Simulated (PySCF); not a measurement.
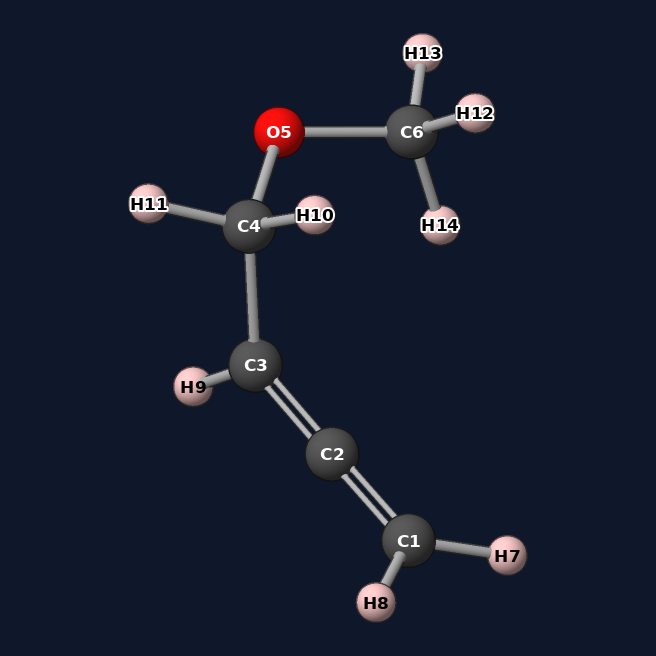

The questions are on ESP-fitted charges. The geometry was computed by an optimisation with GFN2-xTB. No frequency run is at hand to confirm it as a minimum. Properties computed with PBE0/pcSseg-1, gas phase (PySCF 2.14.0).

Q: Which atom carries the highest charge (most positive or least negative)?

A: H7, H8 (0.22 e).

Q: And the lowest?

A: C1 (−0.51 e).

List the ESP-fitted charges.

```json
{"atom": "C1", "value (e)": "−0.51"}
{"atom": "C2", "value (e)": "0.08"}
{"atom": "C3", "value (e)": "−0.28"}
{"atom": "C4", "value (e)": "0.17"}
{"atom": "O5", "value (e)": "−0.35"}
{"atom": "C6", "value (e)": "−0.16"}
{"atom": "H7", "value (e)": "0.22"}
{"atom": "H8", "value (e)": "0.22"}
{"atom": "H9", "value (e)": "0.18"}
{"atom": "H10", "value (e)": "0.06"}
{"atom": "H11", "value (e)": "0.06"}
{"atom": "H12", "value (e)": "0.09"}
{"atom": "H13", "value (e)": "0.12"}
{"atom": "H14", "value (e)": "0.10"}
```

The PBE0/pcSseg-1 NMR shielding run behind this (14 atoms in its input) took 10 s of wall time on one thread (processor not recorded).
